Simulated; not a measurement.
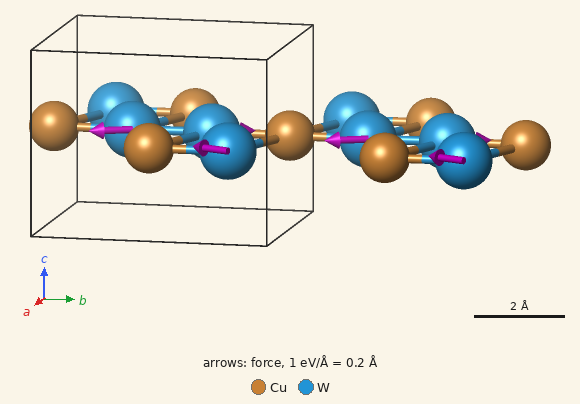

Starting geometry of solid CuW₂ (built on the random type) (coarse preliminary run) with the computed forces as purple arrows. The picture is a ball-and-stick view of the cell of the calculation, repeated 1 × 2 × 1 with one cell outlined, seen slightly off an axis.

Case: random cell with space group Pbam (No. 55).

Method: DFT PBE, scalar-relativistic, plane waves, PAW.

Input
```yaml
crystal:
  lattice:
    - [4.5780118182, 0.0, 0.0]
    - [0.0, 5.4148666254, 0.0]
    - [0.0, 0.0, 4.2336017697]
  atoms:
    - { symbol: Cu, position: [0.5, 0.0, 0.5] }
    - { symbol: Cu, position: [0.0, 0.5, 0.5] }
    - { symbol: W, position: [0.0101068018, 0.1666666667, 0.5] }
    - { symbol: W, position: [0.5101068018, 0.3333333333, 0.5] }
    - { symbol: W, position: [0.4898931982, 0.6666666667, 0.5] }
    - { symbol: W, position: [0.9898931982, 0.8333333333, 0.5] }
basis:
  ecutwfc: 420
kpoints:
  mp_grid: { grid: [4, 4, 4] }
hamiltonian:
  xc: pbe
scf:
  occupations: { method: gaussian, width: 0.1 }
  lower_state_search: "off"
output:
  forces: true
  stress: true
  eigenvalues: true
relax:
  adjacent_minimum: "off"
  f_tol: 0.04
  max_steps: 70
  cell: { stress_tol: 0.4 }
```

Launched with:
```bash
dft run input.yaml --threads 1 --pin off --max-ram 2560MiB --backend cpu --events-out ev --progress --plain --runs-dir out
```

Question: Is this structure relaxed? If not, where do the atoms go?

Answer: It isn't relaxed: the largest force vector, on W atoms, is 5.02 eV/Å. Measured relative to the changing cell, the final displacements run against the starting forces (cosine between the two patterns −0.47). Over 19 accepted moves (22 points after the start) the energy falls by 6788 meV per atom. The largest force component goes from 4.6 to 0.0078 eV/Å. Pressure: 170.28 GPa at the start and −0.01 GPa at the end. The line search rejected the trial step at point 12 of the run, counted from 0. At 2 points the geometry stayed and the basis and grid were re-selected for the new cell (energy shift of 199 meV per atom at most each time). The largest moves relative to the cell, 0.047 Å, are those of W3, W4, W5 and W6. W6 goes along +a. Cu stays in place. The drawn cell changes as follows: a 4.578 → 4.617 Å (+0.9 %), b 5.415 → 7.987 Å (+47.5 %), c 4.234 → 2.676 Å (−36.8 %); the volume changes by −6.0 %. Among the contacts that change: W3–W3 4.234 → 2.676 Å, Cu1–Cu1 4.234 → 2.676 Å, Cu1–W4 1.806 → 2.665 Å, W3–W6 1.807 → 2.657 Å. Bond angles that change, for instance: W4–W3–W4 137.0° → 119.9°, Cu1–W3–Cu1 137.0° → 120.2°, W3–Cu1–W3 137.0° → 120.2°. The space group (tolerance 0.01 Å) goes from Pbam (No. 55) to P6/mmm (No. 191). The run took roughly 7 core-minutes on a shared host.

Limits of the set-up: the k-point mesh may be coarse for a cell with partly filled bands.
